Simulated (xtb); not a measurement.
# BeN2H6Cl2 (BeCl2(NH3)2) at GFN0-xTB

What is the energy change on altering one bond length of BeN2H6Cl2 (BeCl2(NH3)2) at GFN0-xTB? 

The results are computed with xtb 6.7.1.

9 further runs of the same task are left out: 9 set aside as unsound or not needed.

**1. The system as given**

BeN2H6Cl2: 11 atoms, total charge 0, spin state singlet. SMILES: `[NH3]->[Be](<-[NH3])([Cl])[Cl]`. The shape comes from GFN2-xTB, which is rough for such elements, and wasn't checked as a minimum.

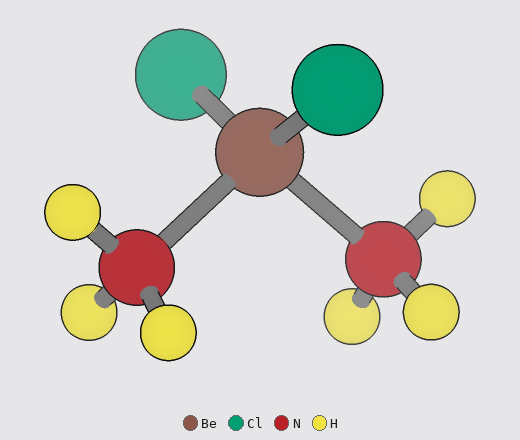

Viewed from a chosen angle; beryllium brown, chlorine teal, nitrogen red, hydrogen yellow.

**2. Energy and forces at GFN0-xTB**

The input, in.coord:

```
$coord angs
     0.6720300     0.0039400     0.4665300  Be
     0.2713500     0.0081400     2.3287300  Cl
     2.2821700     0.0059600    -0.5493800  Cl
    -0.2914100     1.4664100    -0.2107700  N
    -1.2665800     1.5035600     0.0648700  H
    -0.2254100     1.5712900    -1.2178700  H
     0.1609000     2.2766000     0.2001200  H
    -0.2873100    -1.4695300    -0.1938600  N
    -0.3768800    -1.5134500    -1.2030400  H
    -1.2034400    -1.5793600     0.2276500  H
     0.2645800    -2.2735700     0.0870200  H
$end
```

On the command line:

```console
xtb in.coord --grad --gfn0 > xtb.out
```

What it wrote, cut to the lines that bear on the results:

```text
* xtb version 6.7.1
[...]
[WARNING] Please study the warnings concerning your input carefully
-1- prog_main_parseArguments: The use of '--gfn0' is discouraged, please use '--gfn 0' next time
########################################################################
[...]
          :  # basis functions                  44          :
[...]
          :  # electrons                        32          :
[...]
 Zeroth order Hamiltonian       ...        0 min,  0.000 sec ( 15.343%)
[...]
         ::                     SUMMARY                     ::
         :::::::::::::::::::::::::::::::::::::::::::::::::::::
         :: total energy             -18.644951360301 Eh    ::
         :: gradient norm              0.032879330988 Eh/a0 ::
         :: HOMO-LUMO gap              6.591052914078 eV    ::
         ::.................................................::
         :: H0 energy                -18.644169366388 Eh    ::
         :: repulsion energy           0.131816145609 Eh    ::
         :: electrostat energy        -0.129361872006 Eh    ::
         :: -> Gsolv                   0.000000000000 Eh    ::
         ::    -> Gsasa                0.000000000000 Eh    ::
         ::    -> Gshift               0.000000000000 Eh    ::
         :: dispersion energy         -0.003236267516 Eh    ::
         :: short-range corr.          0.000000000000 Eh    ::
         :: add. restraining           0.000000000000 Eh    ::
         :: total charge              -0.000000000000 e     ::
         :::::::::::::::::::::::::::::::::::::::::::::::::::::
[...]
        16        2.0000           -0.4473586             -12.1732 (HOMO)
        17                         -0.2051418              -5.5822 (LUMO)
[...]
     #   Z          covCN         q      C6AA      α(0)
     1   4          2.992     0.368    28.919    11.356
     2  17          0.764    -0.168   102.286    15.458
     3  17          0.764    -0.168   102.275    15.458
     4   7          3.314    -1.101    55.952    11.200
     5   1          0.860     0.365     0.549     1.161
     6   1          0.860     0.364     0.550     1.162
     7   1          0.860     0.357     0.566     1.179
     8   7          3.314    -1.102    55.970    11.202
     9   1          0.860     0.365     0.549     1.161
    10   1          0.860     0.364     0.550     1.161
    11   1          0.860     0.357     0.566     1.179
[...]
     #   Z sym  total        # sym  WBO       # sym  WBO       # sym  WBO
 ---------------------------------------------------------------------------
     1   4      1.679 --     3      0.480     2      0.479     4      0.353
                             8      0.353
     2  17      0.523 --     1      0.479
     3  17      0.524 --     1      0.480
     4   7      3.285 --     6      0.970     5      0.970     7      0.968
                             1      0.353
     5   1      0.974 --     4      0.970
     6   1      0.976 --     4      0.970
     7   1      0.978 --     4      0.968
     8   7      3.285 --    10      0.970     9      0.970    11      0.968
                             1      0.353
     9   1      0.974 --     8      0.970
    10   1      0.976 --     8      0.970
[...]
          | TOTAL ENERGY              -18.644951360301 Eh   |
          | GRADIENT NORM               0.032879330988 Eh/α |
          | HOMO-LUMO GAP               6.591052914078 eV   |
           -------------------------------------------------
[...]
```

Standard error:

```text
normal termination of xtb
```

It took 0.021 s on 1 thread of Arm Neoverse V2, shared host.

**3. The distorted shape**

The input, xtb.inp:

```
$chrg 0
$spin 0
$end
```

The input, geom.xyz:

```xyz
11
start
Be     0.815927     0.224955     0.565586
Cl     0.415247     0.229155     2.427786
Cl     2.426067     0.226975    -0.450324
N     -0.147513     1.687425    -0.111714
H     -1.122683     1.724575     0.163926
H     -0.081513     1.792305    -1.118814
H      0.304797     2.497615     0.299176
N     -0.287310    -1.469530    -0.193860
H     -0.376880    -1.513450    -1.203040
H     -1.203440    -1.579360     0.227650
H      0.264580    -2.273570     0.087020
```

On the command line:

```console
xtb geom.xyz --json --grad --gfn0 --input xtb.inp | tee out.txt
```

What it wrote, cut to the lines that bear on the results:

```text
* xtb version 6.7.1
[...]
          :  # basis functions                  44          :
[...]
          :  # electrons                        32          :
[...]
 Zeroth order Hamiltonian       ...        0 min,  0.000 sec ( 15.646%)
[...]
         ::                     SUMMARY                     ::
         :::::::::::::::::::::::::::::::::::::::::::::::::::::
         :: total energy             -18.640263497197 Eh    ::
         :: gradient norm              0.024964918220 Eh/a0 ::
         :: HOMO-LUMO gap              6.471159565711 eV    ::
         ::.................................................::
         :: H0 energy                -18.626228545948 Eh    ::
         :: repulsion energy           0.130881654337 Eh    ::
         :: electrostat energy        -0.141756622020 Eh    ::
         :: -> Gsolv                   0.000000000000 Eh    ::
         ::    -> Gsasa                0.000000000000 Eh    ::
         ::    -> Gshift               0.000000000000 Eh    ::
         :: dispersion energy         -0.003159983566 Eh    ::
         :: short-range corr.          0.000000000000 Eh    ::
         :: add. restraining           0.000000000000 Eh    ::
         :: total charge              -0.000000000000 e     ::
         :::::::::::::::::::::::::::::::::::::::::::::::::::::
[...]
        16        2.0000           -0.4480969             -12.1933 (HOMO)
        17                         -0.2102862              -5.7222 (LUMO)
[...]
     #   Z          covCN         q      C6AA      α(0)
     1   4          2.709     0.376    28.759    11.325
     2  17          0.764    -0.167   102.240    15.455
     3  17          0.764    -0.167   102.236    15.455
     4   7          3.314    -1.111    56.515    11.257
     5   1          0.860     0.369     0.540     1.151
     6   1          0.860     0.368     0.541     1.152
     7   1          0.860     0.358     0.564     1.177
     8   7          3.030    -1.213    62.790    11.865
     9   1          0.860     0.397     0.484     1.090
    10   1          0.860     0.397     0.484     1.090
    11   1          0.860     0.392     0.494     1.102
[...]
          | TOTAL ENERGY              -18.640263497197 Eh   |
          | GRADIENT NORM               0.024964918220 Eh/α |
          | HOMO-LUMO GAP               6.471159565711 eV   |
           -------------------------------------------------
[...]
```

Standard error:

```text
normal termination of xtb
```

It took 0.021 s on 1 thread of Arm Neoverse V2, shared host.

**4. Summary of results**

At GFN0-xTB:

| quantity | value |
| --- | --- |
| first shape: total energy | -18.64495 Eh |
| first shape: dipole moment | 8.96 D |
| first shape: HOMO energy | -12.17 eV |
| first shape: LUMO energy | -5.58 eV |
| first shape: HOMO–LUMO gap | 6.59 eV |
| first shape: dispersion energy | -8.50 kJ/mol |
| first shape: largest force on an atom | 1.164 eV/Å |
| first shape: mean polarisability (D4 model) | 71.7 bohr³ |
| distorted shape: total energy | -18.64026 Eh |
| distorted shape: dipole moment | 8.68 D |
| distorted shape: HOMO energy | -12.19 eV |
| distorted shape: LUMO energy | -5.72 eV |
| distorted shape: HOMO–LUMO gap | 6.47 eV |
| distorted shape: dispersion energy | -8.30 kJ/mol |
| distorted shape: largest force on an atom | 0.874 eV/Å |
| distorted shape: mean polarisability (D4 model) | 72.1 bohr³ |
| energy change with the Be1–N8 bond stretched from 1.878 to 2.160 Å | 0.128 eV |

In words: With the Be1–N8 bond stretched from 1.878 to 2.160 Å the energy rises by 0.13 eV (12.3 kJ/mol). The first shape isn't relaxed at this level, so the change isn't measured from a minimum. The largest force (first shape) is 1.16 eV/Å: the shape isn't a stationary point for this species at this level.
